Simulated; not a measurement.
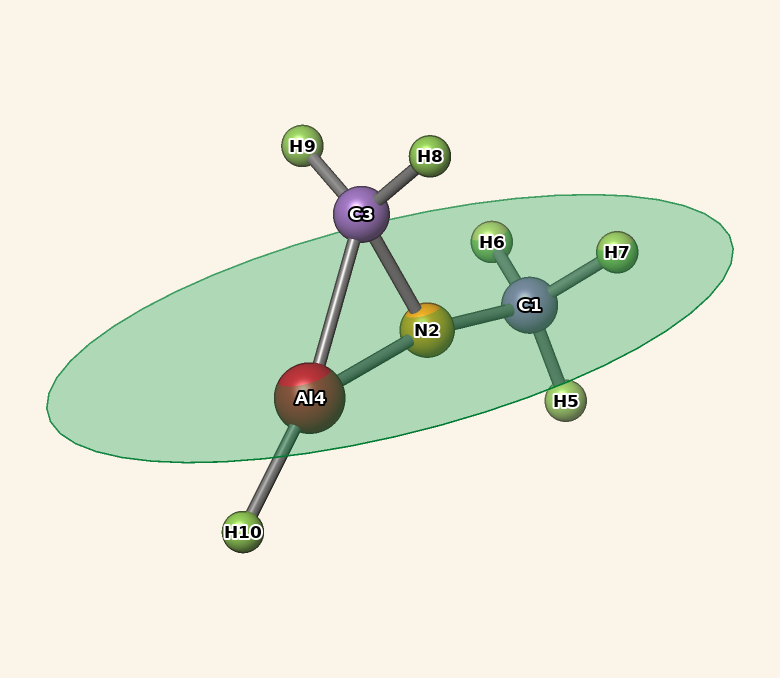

A disc through the centre of mass is drawn in. Depth is shown by fading: the farther an atom, the more it takes the colour of the background. Computed geometry: PBE0-D4/def2-TZVP optimisation.

Is the plane of the disc a mirror plane of the structure?

No. The point group is Cs, with 1 mirror plane, and this plane isn't one of its mirror planes.

Timing: the PBE0-D4/def2-TZVP relaxation behind this (10 atoms in its input) took 29 s of wall time on 2 threads of Arm Neoverse V2. The host was shared, and the program was a development build.
